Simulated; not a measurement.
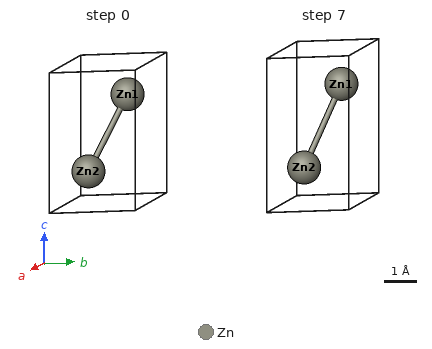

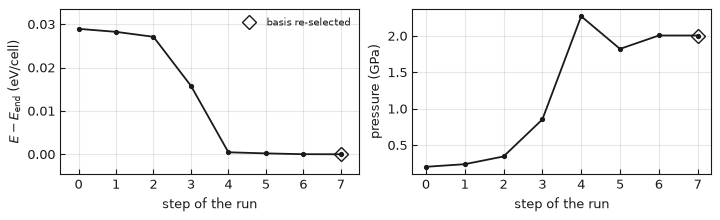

First and last geometry of a relaxation of a crystal of Zn (built on the hcp type), with the history of the run. Style: ball-and-stick. Shown: the cell of the calculation, slightly off an axis.

Method: DFT PBE, spin-orbit coupling, plane waves, PAW. Set-up: plane-wave cutoff 600 eV; k-point mesh 18 × 18 × 10; occupations gaussian; smearing width 0.05 eV; spin-orbit; cell relaxed at fixed volume; force threshold 0.02 eV/Å; at most 40 steps.

> What do the curves and the structures tell?

It converged. The atoms keep their places relative to the cell (all moves are under 0.005 Å). The drawn cell changes at constant volume: a = b 2.744 → 2.620 Å (−4.5 %), c 4.555 → 4.995 Å (+9.7 %). Near-neighbour distances that change, for instance: Zn1–Zn2 2.774 → 2.920 Å, Zn1–Zn1 2.744 → 2.620 Å. The space group stays P6_3/mmc (No. 194). The energy falls by 28.9 meV per cell of the calculation in 6 accepted moves (7 points after the start). All forces vanish by symmetry, so only the cell relaxes. The pressure goes from 0.20 to 2.01 GPa. The SCF was repeated once at an unchanged geometry on a basis and grid sized afresh for the cell, which shifted the energy by less than 0.05 meV per cell of the calculation at most. The run took about 11 core-minutes on a shared host.

```json
{"step": "0", "E − E(0), meV/atom": "0.00", "pressure, GPa": "0.20", "note": ""}
{"step": "1", "E − E(0), meV/atom": "-0.35", "pressure, GPa": "0.24", "note": ""}
{"step": "2", "E − E(0), meV/atom": "-0.92", "pressure, GPa": "0.34", "note": ""}
{"step": "3", "E − E(0), meV/atom": "-6.57", "pressure, GPa": "0.85", "note": ""}
{"step": "4", "E − E(0), meV/atom": "-14.24", "pressure, GPa": "2.27", "note": ""}
{"step": "5", "E − E(0), meV/atom": "-14.37", "pressure, GPa": "1.82", "note": ""}
{"step": "6", "E − E(0), meV/atom": "-14.46", "pressure, GPa": "2.01", "note": ""}
{"step": "7", "E − E(0), meV/atom": "-14.47", "pressure, GPa": "2.01", "note": "same geometry, new basis"}
```
